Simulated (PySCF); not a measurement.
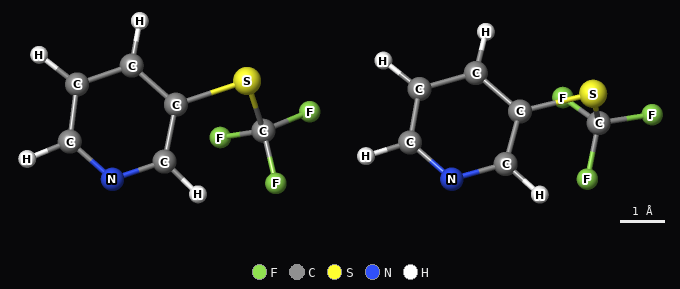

Two geometries of C6H4F3NS, drawn at one scale. One is the start of a relaxation, the other its converged end. The picture is a ball-and-stick view, seen at a tilt.

Method: PBE0-D3(BJ)/def2-SVP geometry optimisation, gas phase in PySCF 2.14.0, density-fitted response routines. 

### Which one is relaxed?

The right one is the relaxed one. The start comes from GFN2-xTB. Its atoms were then displaced at random by about 0.01 Å. The atom that moves furthest after the best rigid fit is an F atom (0.94 Å). Largest moves by element: F 0.94 Å, H 0.60 Å, S 0.39 Å, C 0.38 Å, N 0.35 Å. Some distances before and after: C–F 1.364 → 1.326 Å, C–H 1.117 → 1.092 Å, C–C 1.373 → 1.395 Å, C–N 1.311 → 1.327 Å. Among the angles between lasting bonds that change: C–C–H 122.2° → 119.5°, F–C–S 110.1° → 107.7°, S–C–C 119.0° → 121.1°. Among other motions, torsion angles change about C–S by about 35°. Over 9 geometry steps the energy falls by 3.59 kcal/mol. Cost: 2.8 min on 1 thread of Arm Neoverse V1, with other jobs on the host.
